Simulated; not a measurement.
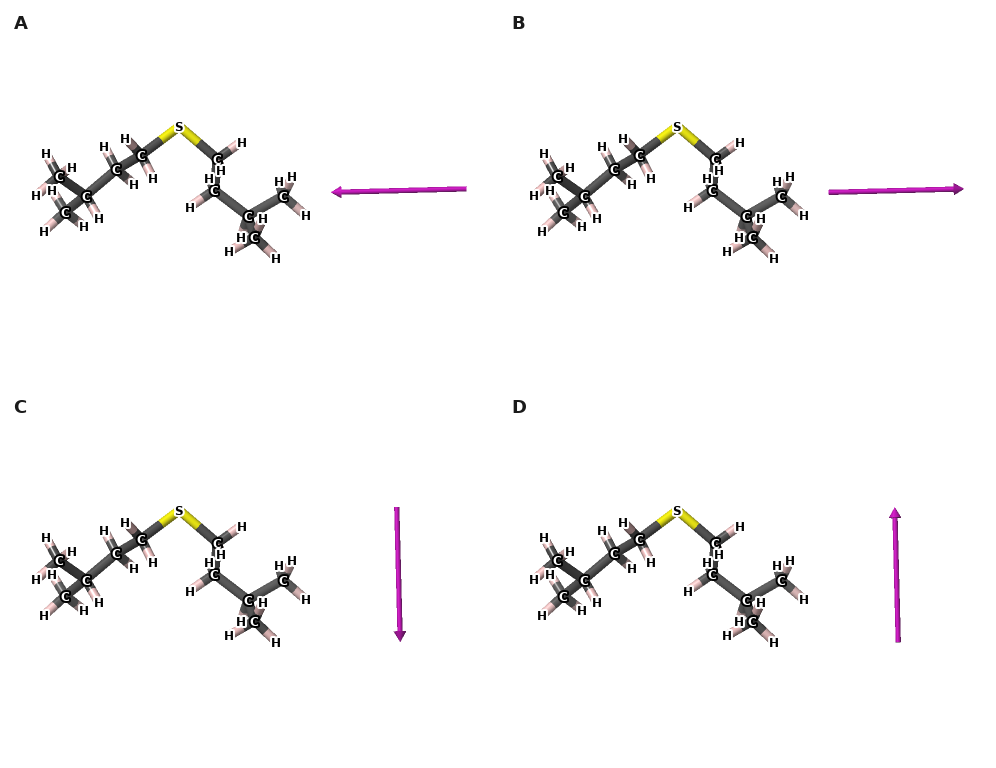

The same molecule four times, each with an arrow. Computed geometry: PBE0-D4/def2-TZVP optimisation. No frequency run is at hand to confirm it as a minimum. Method: RKS ωB97M-V/def2-TZVPP.

**Which arrow points along the dipole moment, from the negative to the positive end?**

C. The dipole moment is 1.82 D.

The wB97M-V/def2-TZVPP single point behind this (33 atoms in its input) took 5 s of wall time on one NVIDIA H100 GPU, with 11 threads of AMD EPYC 7R13. The host was shared, so the time is rough. The program was a development build.
